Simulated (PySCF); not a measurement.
C3H8OSi2 (SMILES CO[SiH2]C#C[SiH3])

The calculation's input:

```
{"job": {"kind": "uv", "xc": "PBE0", "basis": "def2-SVPD", "nstates": 6, "ntriplets": 2}, "charge": 0, "multiplicity": 1}
C     -2.661085     0.020842     0.381320
O     -2.197271     1.060916    -0.419673
Si    -0.930731     1.092595    -1.436572
C      0.648427     0.648163    -0.564683
C      1.656555     0.344080     0.034362
Si     3.193483    -0.101700     0.959654
H     -1.872622    -0.340595     1.046872
H     -3.491208     0.398554     0.980233
H     -3.011681    -0.815569    -0.229664
H     -0.979447     2.493484    -1.825602
H     -1.081152     0.120147    -2.528168
H      2.887218    -0.073087     2.393330
H      3.608598    -1.448193     0.555246
H      4.230238     0.879915     0.631180
```

Command:

```sh
OMP_NUM_THREADS=1 python probes_run.py task.json out
```

Geometry: GFN2-xTB.

Computed with PBE0/def2-SVPD, SCF density, gas phase in PySCF 2.14.0.

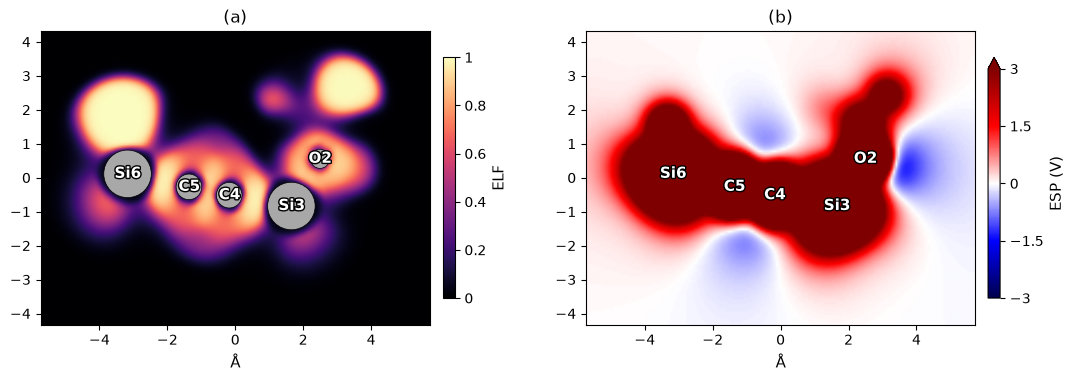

Figure 1. (a) electron localisation function; (b) electrostatic potential on the plane of atoms O2, Si3 and C4. Grey discs cover the atomic cores in the ELF map.

What does the map show?

Answer.
- The section cuts through O, Si and C sites.
- C–C (1.21 Å): the ELF peaks at about 0.85 between the atoms; a short, multiple covalent bond.
- Si–O (1.62 Å): the ELF peaks at about 0.85 between the atoms (a polar covalent bond).
- C–Si (1.85 Å): the ELF peaks at about 0.95 between the atoms: localised, covalent bonding.
- The ELF also peaks beside O2, away from the bonds: lone-pair regions.
- In this plane, outside the dense part of the molecule, the potential is most negative (−1.3 V) near O2.

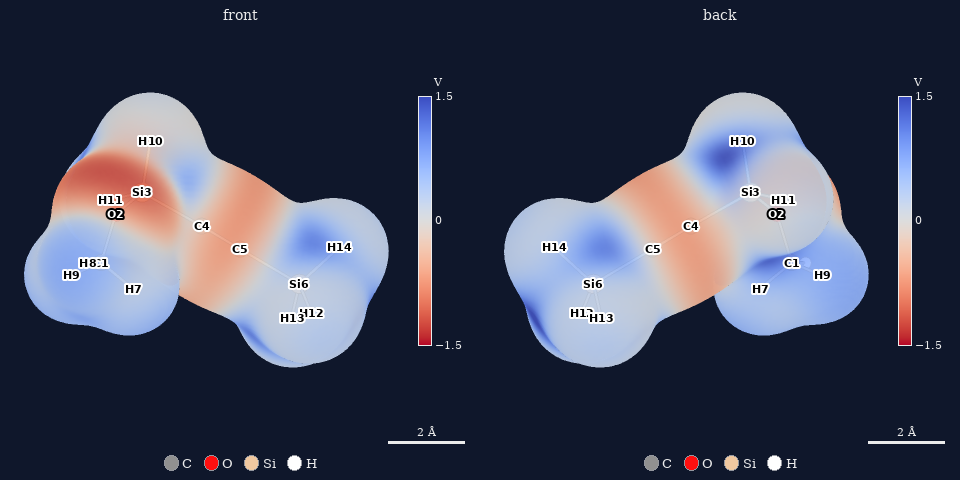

Figure 2. The molecular electrostatic potential painted on the density surface at 0.002 e/bohr³, seen from the front and from behind; the colour scale runs from red (negative) to blue (positive).

Which sites attract a positive test charge, and which a negative one?

Answer. A positive charge is drawn to the negative regions and a negative charge to the positive ones. The most negative region (about −1.2 V) lies over O2, the most positive (about +1.4 V) over Si3 and Si6. O2 is a likely acceptor of a hydrogen bond.

How polar is the molecule by this calculation?

Answer. Its dipole moment is 1.18 D.

Timing: the TDDFT PBE0/def2-SVPD run behind this (14 atoms in its input) took 31 s of wall time on one thread of Intel Xeon Platinum 8559C, with a peak memory of 0.8 GiB. The host was shared with other jobs.
